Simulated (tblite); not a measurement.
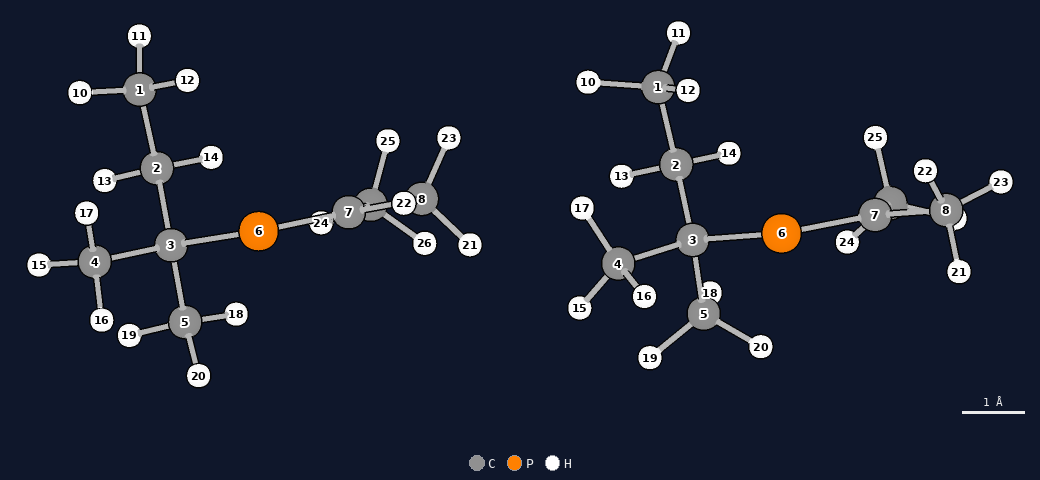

Two geometries of C₈H₁₇P, drawn at one scale. One is the start of a relaxation, the other its converged end. A ball-and-stick model, seen face on.

Theory: GFN2-xTB geometry optimisation, gas phase in tblite. 

> Which of the two is the end point?

The left one is the relaxed one. The energy falls by 23.9 kcal/mol in 121 geometry steps. The atom that moves furthest after the best rigid fit is an H atom (0.96 Å). By element the largest moves are H 0.96 Å, C 0.20 Å, P 0.15 Å. Some distances before and after: C–P 1.829 → 1.911 Å, C–H 1.137 → 1.086 Å, C–C 1.500 → 1.535 Å, C–H 1.113 → 1.084 Å. Among the angles between lasting bonds that change: P–C–C 123.6° → 132.4°, C–P–C 118.7° → 110.4°, C–C–C 119.2° → 112.7°. Groups turn about C–C by about 45°, C–C by about 45°, C–C by about 40°. The run took 1.4 s on 1 thread of Arm Neoverse V1, with other jobs on the host.
